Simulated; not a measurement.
Run report: Si2H8O, molecular dynamics (part 1 of 5)

- system: Si2H8O
- method: RKS PBE0/6-31G*

It belongs to a series of runs on one base structure; here: dynamics from the highest image of the converged band.

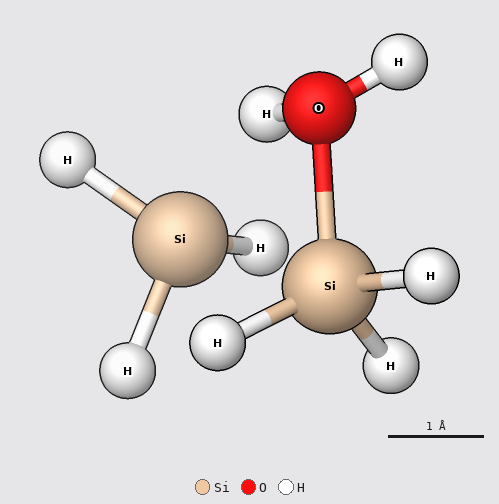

**Figure 1.** The structure as given in the input (ball-and-stick view, seen at a tilt). Bond lengths as drawn: H–O 0.98 to 1.07 Å, H–Si 1.48 to 1.50 Å and O–Si 1.88 Å.

## Input file
```yaml
crystal:
  periodic: [false, false, false]
  atoms:
    - { symbol: Si, position_ang: [0.067206, -0.020482, 0.003491] }
    - { symbol: O, position_ang: [-0.189771, 0.175865, 1.850586] }
    - { symbol: H, position_ang: [-1.115254, 0.176847, 2.16555] }
    - { symbol: H, position_ang: [1.362839, 0.554558, -0.415318] }
    - { symbol: H, position_ang: [-0.96695, 1.044556, -0.220646] }
    - { symbol: H, position_ang: [-0.432179, -1.15316, -0.821892] }
    - { symbol: Si, position_ang: [1.442797, -2.242079, 1.048863] }
    - { symbol: H, position_ang: [0.593793, -3.475146, 0.932444] }
    - { symbol: H, position_ang: [2.2626, -2.22343, -0.207482] }
    - { symbol: H, position_ang: [2.428452, -2.538405, 2.143388] }
    - { symbol: H, position_ang: [0.334067, -0.748026, 2.002615] }
basis:
  gaussian: { orbitals: "6-31G*" }
hamiltonian:
  xc: pbe0
md:
  timestep: 0.5
  n_steps: 200
  ensemble: nve
  temperature: 100.0
  initial_velocities: maxwell_boltzmann
  seed: 7020
```

Command:
```bash
dft run input.yaml --threads 1 --pin off --max-ram 2048MiB --backend cpu --events-out ev --progress --plain --runs-dir out
```

## Output
```
Engine: dft, aarch64-unknown-linux-gnu
Functional definition: PBE0
  parameter a = 0.25
  parameter kappa = 0.804
  parameter beta = 0.06672455060314922
  exchange = (1 - a)*pbe_x(kappa = kappa, mu = beta*pi^2/3) + a*exact_x
  correlation = pbe_c(beta = beta)
759 factors; integrals over basis functions are off by at most 5.5e-4 eV
mean field evaluation 1: about -17917.8519 eV, gradient 3.4e1 eV
mean field evaluation 2: about -17916.1458 eV, gradient 4.8e1 eV
mean field evaluation 4: about -17920.0093 eV, gradient 8.4e-1 eV
mean field evaluation 8: about -17920.0269 eV, gradient 1.1e-2 eV
mean field -17920.02692040 eV, -658.5488426942 hartree, gradient 8.6e-5 eV, S^2 0.000000; 0 other end points of the search recorded, 0 dependent functions left out
the calculation of the forces begins
reference -17920.02694964 eV, -658.5488437689 hartree; 22, 22 occupied and 47, 47 virtual orbitals, 759 factors
md step     0: t =     0.00 fs  T =   100.0 K  F+E_penalty+E_count = -17920.02692040 eV  E_kin = 0.116334 eV  conserved = -17919.91058640 eV  (23 SCF iters)
these checks for a lower state are left out or cut short: starts, cluster_reference, orbital_swaps, neighbouring_geometries, increment
759 factors; integrals over basis functions are off by at most 5.6e-4 eV
mean field evaluation 16: about -17920.0243 eV, gradient 5.1e-1 eV
mean field -17920.02519227 eV, -658.5487791865 hartree, gradient 8.6e-6 eV, S^2 0.000000; 0 other end points of the search recorded, 0 dependent functions left out
the calculation of the forces begins
reference -17920.02522152 eV, -658.5487802615 hartree; 22, 22 occupied and 47, 47 virtual orbitals, 759 factors
md step     1: t =     0.50 fs  T =    98.5 K  F+E_penalty+E_count = -17920.02519227 eV  E_kin = 0.114644 eV  conserved = -17919.91054780 eV  (22 SCF iters)
[... from here on the SCF iterations and repeated set-up lines of each step are left out, up to the last step ...]
md step     2: t =     1.00 fs  T =    94.5 K  F+E_penalty+E_count = -17920.02037019 eV  E_kin = 0.109914 eV  conserved = -17919.91045602 eV  (23 SCF iters)
md step     3: t =     1.50 fs  T =    89.0 K  F+E_penalty+E_count = -17920.01387790 eV  E_kin = 0.103528 eV  conserved = -17919.91034947 eV  (23 SCF iters)
md step     4: t =     2.00 fs  T =    83.5 K  F+E_penalty+E_count = -17920.00738513 eV  E_kin = 0.097120 eV  conserved = -17919.91026541 eV  (22 SCF iters)
md step     5: t =     2.50 fs  T =    79.1 K  F+E_penalty+E_count = -17920.00221753 eV  E_kin = 0.091989 eV  conserved = -17919.91022871 eV  (23 SCF iters)
md step     6: t =     3.00 fs  T =    76.3 K  F+E_penalty+E_count = -17919.99895565 eV  E_kin = 0.088708 eV  conserved = -17919.91024762 eV  (23 SCF iters)
md step     7: t =     3.50 fs  T =    74.8 K  F+E_penalty+E_count = -17919.99730513 eV  E_kin = 0.086993 eV  conserved = -17919.91031180 eV  (22 SCF iters)
md step     8: t =     4.00 fs  T =    73.8 K  F+E_penalty+E_count = -17919.99626418 eV  E_kin = 0.085870 eV  conserved = -17919.91039444 eV  (22 SCF iters)
md step     9: t =     4.50 fs  T =    72.3 K  F+E_penalty+E_count = -17919.99455625 eV  E_kin = 0.084098 eV  conserved = -17919.91045803 eV  (22 SCF iters)
md step    10: t =     5.00 fs  T =    69.4 K  F+E_penalty+E_count = -17919.99122065 eV  E_kin = 0.080753 eV  conserved = -17919.91046790 eV  (22 SCF iters)
md step    11: t =     5.50 fs  T =    65.1 K  F+E_penalty+E_count = -17919.98614154 eV  E_kin = 0.075730 eV  conserved = -17919.91041127 eV  (22 SCF iters)
md step    12: t =     6.00 fs  T =    60.1 K  F+E_penalty+E_count = -17919.98022347 eV  E_kin = 0.069912 eV  conserved = -17919.91031191 eV  (22 SCF iters)
md step    13: t =     6.50 fs  T =    55.7 K  F+E_penalty+E_count = -17919.97500873 eV  E_kin = 0.064785 eV  conserved = -17919.91022418 eV  (22 SCF iters)
md step    14: t =     7.00 fs  T =    53.0 K  F+E_penalty+E_count = -17919.97184311 eV  E_kin = 0.061641 eV  conserved = -17919.91020186 eV  (22 SCF iters)
md step    15: t =     7.50 fs  T =    52.3 K  F+E_penalty+E_count = -17919.97106615 eV  E_kin = 0.060806 eV  conserved = -17919.91026034 eV  (23 SCF iters)
md step    16: t =     8.00 fs  T =    52.8 K  F+E_penalty+E_count = -17919.97178166 eV  E_kin = 0.061417 eV  conserved = -17919.91036428 eV  (22 SCF iters)
md step    17: t =     8.50 fs  T =    53.2 K  F+E_penalty+E_count = -17919.97238716 eV  E_kin = 0.061935 eV  conserved = -17919.91045261 eV  (22 SCF iters)
md step    18: t =     9.00 fs  T =    52.5 K  F+E_penalty+E_count = -17919.97149887 eV  E_kin = 0.061021 eV  conserved = -17919.91047826 eV  (24 SCF iters)
md step    19: t =     9.50 fs  T =    50.1 K  F+E_penalty+E_count = -17919.96868359 eV  E_kin = 0.058253 eV  conserved = -17919.91043105 eV  (23 SCF iters)
md step    20: t =    10.00 fs  T =    46.7 K  F+E_penalty+E_count = -17919.96463472 eV  E_kin = 0.054299 eV  conserved = -17919.91033568 eV  (24 SCF iters)
md step    21: t =    10.50 fs  T =    43.5 K  F+E_penalty+E_count = -17919.96081269 eV  E_kin = 0.050580 eV  conserved = -17919.91023251 eV  (22 SCF iters)
md step    22: t =    11.00 fs  T =    41.8 K  F+E_penalty+E_count = -17919.95881935 eV  E_kin = 0.048659 eV  conserved = -17919.91016001 eV  (22 SCF iters)
md step    23: t =    11.50 fs  T =    42.7 K  F+E_penalty+E_count = -17919.95978954 eV  E_kin = 0.049647 eV  conserved = -17919.91014265 eV  (23 SCF iters)
md step    24: t =    12.00 fs  T =    46.3 K  F+E_penalty+E_count = -17919.96399385 eV  E_kin = 0.053807 eV  conserved = -17919.91018677 eV  (23 SCF iters)
md step    25: t =    12.50 fs  T =    52.0 K  F+E_penalty+E_count = -17919.97073802 eV  E_kin = 0.060459 eV  conserved = -17919.91027900 eV  (22 SCF iters)
md step    26: t =    13.00 fs  T =    58.6 K  F+E_penalty+E_count = -17919.97857947 eV  E_kin = 0.068191 eV  conserved = -17919.91038852 eV  (22 SCF iters)
md step    27: t =    13.50 fs  T =    64.8 K  F+E_penalty+E_count = -17919.98581975 eV  E_kin = 0.075345 eV  conserved = -17919.91047426 eV  (24 SCF iters)
md step    28: t =    14.00 fs  T =    69.3 K  F+E_penalty+E_count = -17919.99115084 eV  E_kin = 0.080652 eV  conserved = -17919.91049891 eV  (24 SCF iters)
md step    29: t =    14.50 fs  T =    72.0 K  F+E_penalty+E_count = -17919.99422450 eV  E_kin = 0.083776 eV  conserved = -17919.91044860 eV  (24 SCF iters)
md step    30: t =    15.00 fs  T =    73.5 K  F+E_penalty+E_count = -17919.99584451 eV  E_kin = 0.085497 eV  conserved = -17919.91034765 eV  (24 SCF iters)
md step    31: t =    15.50 fs  T =    75.1 K  F+E_penalty+E_count = -17919.99757454 eV  E_kin = 0.087322 eV  conserved = -17919.91025251 eV  (23 SCF iters)
md step    32: t =    16.00 fs  T =    77.9 K  F+E_penalty+E_count = -17920.00087272 eV  E_kin = 0.090653 eV  conserved = -17919.91021979 eV  (24 SCF iters)
md step    33: t =    16.50 fs  T =    82.5 K  F+E_penalty+E_count = -17920.00623862 eV  E_kin = 0.095971 eV  conserved = -17919.91026778 eV  (24 SCF iters)
md step    34: t =    17.00 fs  T =    88.2 K  F+E_penalty+E_count = -17920.01293928 eV  E_kin = 0.102576 eV  conserved = -17919.91036370 eV  (24 SCF iters)
md step    35: t =    17.50 fs  T =    93.7 K  F+E_penalty+E_count = -17920.01950010 eV  E_kin = 0.109052 eV  conserved = -17919.91044828 eV  (23 SCF iters)
md step    36: t =    18.00 fs  T =    98.1 K  F+E_penalty+E_count = -17920.02460200 eV  E_kin = 0.114127 eV  conserved = -17919.91047514 eV  (24 SCF iters)
md step    37: t =    18.50 fs  T =   100.9 K  F+E_penalty+E_count = -17920.02779981 eV  E_kin = 0.117366 eV  conserved = -17919.91043423 eV  (24 SCF iters)
md step    38: t =    19.00 fs  T =   102.6 K  F+E_penalty+E_count = -17920.02969804 eV  E_kin = 0.119349 eV  conserved = -17919.91034893 eV  (24 SCF iters)
md step    39: t =    19.50 fs  T =   104.3 K  F+E_penalty+E_count = -17920.03160641 eV  E_kin = 0.121348 eV  conserved = -17919.91025814 eV  (24 SCF iters)
md step    40: t =    20.00 fs  T =   107.2 K  F+E_penalty+E_count = -17920.03493717 eV  E_kin = 0.124739 eV  conserved = -17919.91019851 eV  (24 SCF iters)
md step    41: t =    20.50 fs  T =   112.1 K  F+E_penalty+E_count = -17920.04062577 eV  E_kin = 0.130433 eV  conserved = -17919.91019264 eV  (24 SCF iters)
md step    42: t =    21.00 fs  T =   119.1 K  F+E_penalty+E_count = -17920.04876594 eV  E_kin = 0.138522 eV  conserved = -17919.91024440 eV  (22 SCF iters)
md step    43: t =    21.50 fs  T =   127.4 K  F+E_penalty+E_count = -17920.05854745 eV  E_kin = 0.148210 eV  conserved = -17919.91033781 eV  (24 SCF iters)
md step    44: t =    22.00 fs  T =   135.9 K  F+E_penalty+E_count = -17920.06851495 eV  E_kin = 0.158075 eV  conserved = -17919.91043963 eV  (24 SCF iters)
md step    45: t =    22.50 fs  T =   143.2 K  F+E_penalty+E_count = -17920.07710056 eV  E_kin = 0.166593 eV  conserved = -17919.91050716 eV  (23 SCF iters)
md step    46: t =    23.00 fs  T =   148.5 K  F+E_penalty+E_count = -17920.08329271 eV  E_kin = 0.172789 eV  conserved = -17919.91050421 eV  (22 SCF iters)
md step    47: t =    23.50 fs  T =   151.9 K  F+E_penalty+E_count = -17920.08718793 eV  E_kin = 0.176767 eV  conserved = -17919.91042126 eV  (22 SCF iters)
md step    48: t =    24.00 fs  T =   154.6 K  F+E_penalty+E_count = -17920.09011261 eV  E_kin = 0.179823 eV  conserved = -17919.91028974 eV  (23 SCF iters)
md step    49: t =    24.50 fs  T =   158.1 K  F+E_penalty+E_count = -17920.09411931 eV  E_kin = 0.183946 eV  conserved = -17919.91017328 eV  (23 SCF iters)
md step    50: t =    25.00 fs  T =   164.1 K  F+E_penalty+E_count = -17920.10101189 eV  E_kin = 0.190880 eV  conserved = -17919.91013167 eV  (23 SCF iters)
md step    51: t =    25.50 fs  T =   173.0 K  F+E_penalty+E_count = -17920.11144044 eV  E_kin = 0.201259 eV  conserved = -17919.91018168 eV  (22 SCF iters)
md step    52: t =    26.00 fs  T =   184.3 K  F+E_penalty+E_count = -17920.12465045 eV  E_kin = 0.214365 eV  conserved = -17919.91028593 eV  (24 SCF iters)
md step    53: t =    26.50 fs  T =   196.6 K  F+E_penalty+E_count = -17920.13904283 eV  E_kin = 0.228662 eV  conserved = -17919.91038099 eV  (23 SCF iters)
md step    54: t =    27.00 fs  T =   208.6 K  F+E_penalty+E_count = -17920.15313623 eV  E_kin = 0.242718 eV  conserved = -17919.91041856 eV  (23 SCF iters)
md step    55: t =    27.50 fs  T =   220.0 K  F+E_penalty+E_count = -17920.16631911 eV  E_kin = 0.255931 eV  conserved = -17919.91038840 eV  (22 SCF iters)
md step    56: t =    28.00 fs  T =   231.0 K  F+E_penalty+E_count = -17920.17903301 eV  E_kin = 0.268719 eV  conserved = -17919.91031369 eV  (23 SCF iters)
md step    57: t =    28.50 fs  T =   242.6 K  F+E_penalty+E_count = -17920.19242858 eV  E_kin = 0.282195 eV  conserved = -17919.91023359 eV  (22 SCF iters)
md step    58: t =    29.00 fs  T =   255.8 K  F+E_penalty+E_count = -17920.20776160 eV  E_kin = 0.297578 eV  conserved = -17919.91018388 eV  (23 SCF iters)
md step    59: t =    29.50 fs  T =   271.3 K  F+E_penalty+E_count = -17920.22582053 eV  E_kin = 0.315633 eV  conserved = -17919.91018712 eV  (23 SCF iters)
md step    60: t =    30.00 fs  T =   289.1 K  F+E_penalty+E_count = -17920.24657107 eV  E_kin = 0.336326 eV  conserved = -17919.91024543 eV  (23 SCF iters)
md step    61: t =    30.50 fs  T =   308.4 K  F+E_penalty+E_count = -17920.26911791 eV  E_kin = 0.358777 eV  conserved = -17919.91034081 eV  (23 SCF iters)
md step    62: t =    31.00 fs  T =   328.0 K  F+E_penalty+E_count = -17920.29199551 eV  E_kin = 0.381558 eV  conserved = -17919.91043793 eV  (22 SCF iters)
md step    63: t =    31.50 fs  T =   346.6 K  F+E_penalty+E_count = -17920.31373124 eV  E_kin = 0.403237 eV  conserved = -17919.91049377 eV  (24 SCF iters)
md step    64: t =    32.00 fs  T =   363.6 K  F+E_penalty+E_count = -17920.33351793 eV  E_kin = 0.423042 eV  conserved = -17919.91047555 eV  (23 SCF iters)
md step    65: t =    32.50 fs  T =   379.4 K  F+E_penalty+E_count = -17920.35171109 eV  E_kin = 0.441331 eV  conserved = -17919.91038033 eV  (22 SCF iters)
md step    66: t =    33.00 fs  T =   395.1 K  F+E_penalty+E_count = -17920.36983292 eV  E_kin = 0.459583 eV  conserved = -17919.91025041 eV  (23 SCF iters)
md step    67: t =    33.50 fs  T =   412.4 K  F+E_penalty+E_count = -17920.38991300 eV  E_kin = 0.479757 eV  conserved = -17919.91015604 eV  (22 SCF iters)
md step    68: t =    34.00 fs  T =   432.6 K  F+E_penalty+E_count = -17920.41342063 eV  E_kin = 0.503267 eV  conserved = -17919.91015347 eV  (22 SCF iters)
md step    69: t =    34.50 fs  T =   455.7 K  F+E_penalty+E_count = -17920.44041629 eV  E_kin = 0.530171 eV  conserved = -17919.91024578 eV  (23 SCF iters)
md step    70: t =    35.00 fs  T =   480.6 K  F+E_penalty+E_count = -17920.46950659 eV  E_kin = 0.559126 eV  conserved = -17919.91038042 eV  (23 SCF iters)
md step    71: t =    35.50 fs  T =   505.6 K  F+E_penalty+E_count = -17920.49864006 eV  E_kin = 0.588155 eV  conserved = -17919.91048538 eV  (23 SCF iters)
md step    72: t =    36.00 fs  T =   529.2 K  F+E_penalty+E_count = -17920.52619846 eV  E_kin = 0.615684 eV  conserved = -17919.91051464 eV  (26 SCF iters)
md step    73: t =    36.50 fs  T =   551.2 K  F+E_penalty+E_count = -17920.55171325 eV  E_kin = 0.641245 eV  conserved = -17919.91046813 eV  (27 SCF iters)
md step    74: t =    37.00 fs  T =   572.1 K  F+E_penalty+E_count = -17920.57589548 eV  E_kin = 0.665516 eV  conserved = -17919.91037994 eV  (22 SCF iters)
md step    75: t =    37.50 fs  T =   593.0 K  F+E_penalty+E_count = -17920.60011578 eV  E_kin = 0.689819 eV  conserved = -17919.91029689 eV  (22 SCF iters)
md step    76: t =    38.00 fs  T =   615.0 K  F+E_penalty+E_count = -17920.62567731 eV  E_kin = 0.715420 eV  conserved = -17919.91025714 eV  (22 SCF iters)
md step    77: t =    38.50 fs  T =   638.6 K  F+E_penalty+E_count = -17920.65321189 eV  E_kin = 0.742933 eV  conserved = -17919.91027852 eV  (22 SCF iters)
md step    78: t =    39.00 fs  T =   663.6 K  F+E_penalty+E_count = -17920.68239646 eV  E_kin = 0.772042 eV  conserved = -17919.91035418 eV  (23 SCF iters)
md step    79: t =    39.50 fs  T =   689.1 K  F+E_penalty+E_count = -17920.71206202 eV  E_kin = 0.801607 eV  conserved = -17919.91045468 eV  (26 SCF iters)
md step    80: t =    40.00 fs  T =   713.6 K  F+E_penalty+E_count = -17920.74066413 eV  E_kin = 0.830128 eV  conserved = -17919.91053634 eV  (27 SCF iters)
md step    81: t =    40.50 fs  T =   736.2 K  F+E_penalty+E_count = -17920.76698076 eV  E_kin = 0.856426 eV  conserved = -17919.91055524 eV  (26 SCF iters)
md step    82: t =    41.00 fs  T =   756.7 K  F+E_penalty+E_count = -17920.79078688 eV  E_kin = 0.880296 eV  conserved = -17919.91049047 eV  (26 SCF iters)
md step    83: t =    41.50 fs  T =   776.0 K  F+E_penalty+E_count = -17920.81314799 eV  E_kin = 0.902782 eV  conserved = -17919.91036553 eV  (27 SCF iters)
md step    84: t =    42.00 fs  T =   795.8 K  F+E_penalty+E_count = -17920.83603257 eV  E_kin = 0.925786 eV  conserved = -17919.91024633 eV  (25 SCF iters)
md step    85: t =    42.50 fs  T =   817.5 K  F+E_penalty+E_count = -17920.86129175 eV  E_kin = 0.951086 eV  conserved = -17919.91020617 eV  (22 SCF iters)
md step    86: t =    43.00 fs  T =   841.8 K  F+E_penalty+E_count = -17920.88955100 eV  E_kin = 0.979276 eV  conserved = -17919.91027517 eV  (22 SCF iters)
md step    87: t =    43.50 fs  T =   867.6 K  F+E_penalty+E_count = -17920.91976902 eV  E_kin = 1.009354 eV  conserved = -17919.91041525 eV  (26 SCF iters)
md step    88: t =    44.00 fs  T =   893.3 K  F+E_penalty+E_count = -17920.94981187 eV  E_kin = 1.039264 eV  conserved = -17919.91054762 eV  (26 SCF iters)
md step    89: t =    44.50 fs  T =   917.2 K  F+E_penalty+E_count = -17920.97764194 eV  E_kin = 1.067035 eV  conserved = -17919.91060654 eV  (26 SCF iters)
md step    90: t =    45.00 fs  T =   938.5 K  F+E_penalty+E_count = -17921.00233054 eV  E_kin = 1.091756 eV  conserved = -17919.91057501 eV  (26 SCF iters)
md step    91: t =    45.50 fs  T =   957.5 K  F+E_penalty+E_count = -17921.02434952 eV  E_kin = 1.113867 eV  conserved = -17919.91048215 eV  (25 SCF iters)
md step    92: t =    46.00 fs  T =   975.4 K  F+E_penalty+E_count = -17921.04514623 eV  E_kin = 1.134767 eV  conserved = -17919.91037881 eV  (25 SCF iters)
md step    93: t =    46.50 fs  T =   993.7 K  F+E_penalty+E_count = -17921.06636562 eV  E_kin = 1.156056 eV  conserved = -17919.91031004 eV  (25 SCF iters)
md step    94: t =    47.00 fs  T =  1013.3 K  F+E_penalty+E_count = -17921.08913235 eV  E_kin = 1.178831 eV  conserved = -17919.91030085 eV  (26 SCF iters)
md step    95: t =    47.50 fs  T =  1034.3 K  F+E_penalty+E_count = -17921.11364626 eV  E_kin = 1.203295 eV  conserved = -17919.91035116 eV  (26 SCF iters)
md step    96: t =    48.00 fs  T =  1056.2 K  F+E_penalty+E_count = -17921.13917848 eV  E_kin = 1.228740 eV  conserved = -17919.91043800 eV  (26 SCF iters)
md step    97: t =    48.50 fs  T =  1077.9 K  F+E_penalty+E_count = -17921.16443555 eV  E_kin = 1.253913 eV  conserved = -17919.91052279 eV  (26 SCF iters)
md step    98: t =    49.00 fs  T =  1098.2 K  F+E_penalty+E_count = -17921.18817362 eV  E_kin = 1.277611 eV  conserved = -17919.91056235 eV  (26 SCF iters)
md step    99: t =    49.50 fs  T =  1116.9 K  F+E_penalty+E_count = -17921.20985857 eV  E_kin = 1.299328 eV  conserved = -17919.91053049 eV  (26 SCF iters)
md step   100: t =    50.00 fs  T =  1134.3 K  F+E_penalty+E_count = -17921.23005375 eV  E_kin = 1.319616 eV  conserved = -17919.91043752 eV  (26 SCF iters)
md step   101: t =    50.50 fs  T =  1151.8 K  F+E_penalty+E_count = -17921.25023151 eV  E_kin = 1.339895 eV  conserved = -17919.91033628 eV  (26 SCF iters)
md step   102: t =    51.00 fs  T =  1170.5 K  F+E_penalty+E_count = -17921.27195067 eV  E_kin = 1.361653 eV  conserved = -17919.91029726 eV  (26 SCF iters)
md step   103: t =    51.50 fs  T =  1190.9 K  F+E_penalty+E_count = -17921.29580556 eV  E_kin = 1.385448 eV  conserved = -17919.91035797 eV  (26 SCF iters)
md step   104: t =    52.00 fs  T =  1212.4 K  F+E_penalty+E_count = -17921.32086916 eV  E_kin = 1.410376 eV  conserved = -17919.91049335 eV  (24 SCF iters)
md step   105: t =    52.50 fs  T =  1233.0 K  F+E_penalty+E_count = -17921.34507993 eV  E_kin = 1.434449 eV  conserved = -17919.91063054 eV  (26 SCF iters)
md step   106: t =    53.00 fs  T =  1251.3 K  F+E_penalty+E_count = -17921.36633530 eV  E_kin = 1.455634 eV  conserved = -17919.91070092 eV  (26 SCF iters)
md step   107: t =    53.50 fs  T =  1266.1 K  F+E_penalty+E_count = -17921.38354008 eV  E_kin = 1.472859 eV  conserved = -17919.91068065 eV  (26 SCF iters)
md step   108: t =    54.00 fs  T =  1277.7 K  F+E_penalty+E_count = -17921.39699018 eV  E_kin = 1.486393 eV  conserved = -17919.91059682 eV  (27 SCF iters)
md step   109: t =    54.50 fs  T =  1287.2 K  F+E_penalty+E_count = -17921.40799366 eV  E_kin = 1.497494 eV  conserved = -17919.91050010 eV  (27 SCF iters)
md step   110: t =    55.00 fs  T =  1296.0 K  F+E_penalty+E_count = -17921.41808660 eV  E_kin = 1.507648 eV  conserved = -17919.91043830 eV  (27 SCF iters)
md step   111: t =    55.50 fs  T =  1304.7 K  F+E_penalty+E_count = -17921.42828024 eV  E_kin = 1.517842 eV  conserved = -17919.91043784 eV  (27 SCF iters)
md step   112: t =    56.00 fs  T =  1313.6 K  F+E_penalty+E_count = -17921.43863337 eV  E_kin = 1.528135 eV  conserved = -17919.91049802 eV  (27 SCF iters)
```

Timing: the PBE0/6-31G* dynamics run behind this (11 atoms in its input) took 10 min of wall time on one thread of Arm Neoverse V1, with a peak memory of 0.13 GiB. The host was shared with other jobs. The program was a development build.
